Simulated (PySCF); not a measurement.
# C4H16Al2N2 ((Me2Al-mu-NH2)2): what the fields show

Input file:

```
{"job": {"kind": "nmr", "xc": "PBE0", "basis": {"default": "pcSseg-1", "Al": "pcSseg-2"}}, "charge": 0, "multiplicity": 1}
Al     1.334248    -0.338533    -0.337822
C      2.740794     0.952885     0.134793
C      1.665676    -2.056495    -1.238179
N      0.140666    -0.612890     1.210740
Al    -1.349511     0.335225     0.331999
C     -2.772027    -0.942808    -0.129368
C     -1.657021     2.058266     1.230746
N     -0.160310     0.598858    -1.221103
H      3.476436     0.521865     0.835804
H      3.311915     1.285201    -0.749448
H      2.334520     1.860843     0.614116
H      2.172343    -1.924088    -2.209707
H      2.312246    -2.719384    -0.636808
H      0.733005    -2.613664    -1.436568
H     -0.048367    -1.590999     1.430768
H      0.469369    -0.181863     2.075075
H     -2.379038    -1.848740    -0.623745
H     -3.517958    -0.502399    -0.813361
H     -3.327588    -1.280614     0.762517
H     -2.315697     2.719517     0.641590
H     -2.141968     1.930524     2.213962
H     -0.719177     2.614483     1.406361
H      0.026287     1.575308    -1.450415
H     -0.486523     0.159003    -2.081976
```

Run with:

```sh
OMP_NUM_THREADS=2 python probes_run.py task.json out
```

Geometry: PBE0-D3(BJ)/def2-SVP.

Level of theory: PBE0/pcSseg-1 Al:pcSseg-2, SCF density, gas phase, non-relativistic in PySCF.

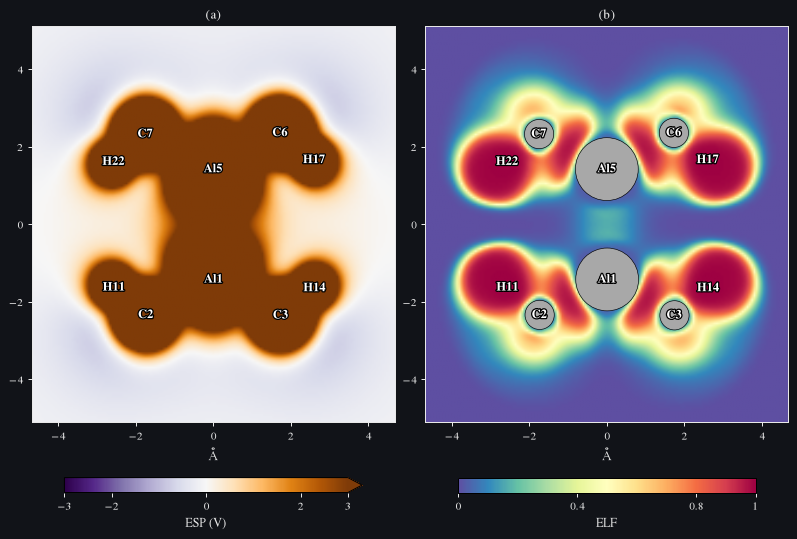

Figure 1. (a) electrostatic potential; (b) electron localisation function on the plane of atoms C2, Al1 and C3. Grey discs cover the atomic cores in the ELF map.

**Read the bonding off the picture.**

Atoms in the plane: Al, C and H.
C–Al (1.97 Å): the ELF peaks at about 0.95 between the atoms; a polar covalent bond.
C–H (1.10 Å): the ELF climbs to about 1 towards the hydrogen, as it does in any bond to H; a covalent bond by its length.
In this plane, outside the dense part of the molecule, the potential is most negative (−0.7 V) near C2 and C7.

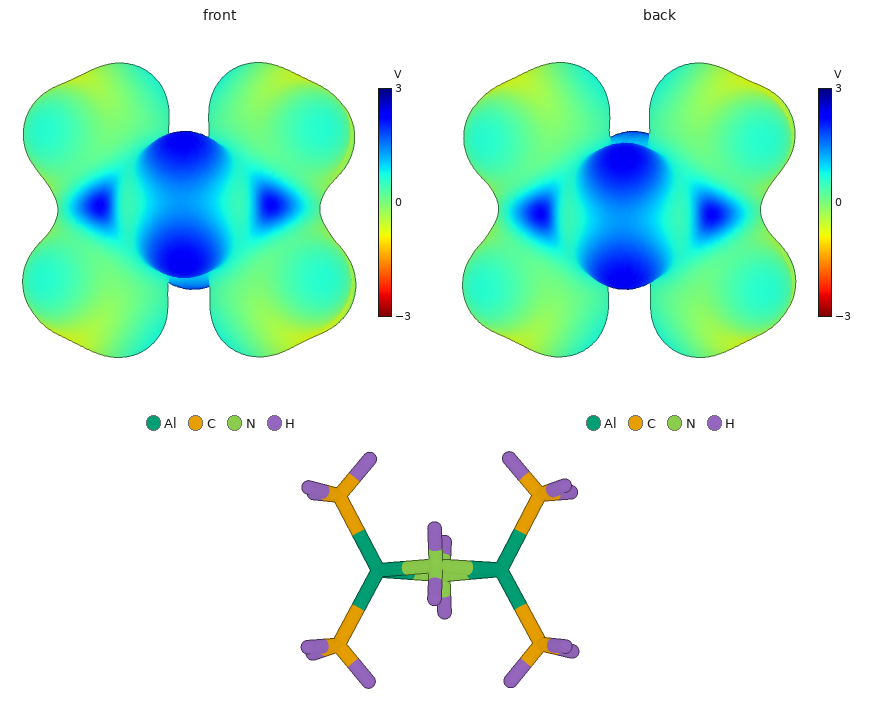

Figure 2. The molecular electrostatic potential painted on the density surface at 0.004 e/bohr³, seen from the front and from behind; red is negative and blue positive. The bare structure is drawn below in the same view.

**Which sites attract a positive test charge, and which a negative one?**

A positive charge is drawn to the negative regions and a negative charge to the positive ones. The most negative region (about −0.7 V, or −16 kcal/mol for a unit charge) lies over C2, C3, C6 and C7, the most positive (about +2.3 V, or +53 kcal/mol for a unit charge) over H15, H16, H23 and H24.

Cost: the PBE0/pcSseg-1 Al:pcSseg-2 NMR shielding run behind this (24 atoms in its input) took 37 s of wall time on 2 threads of AMD EPYC 9R45, with a peak memory of 2.1 GiB. The host was shared with other jobs, which can slow a run.
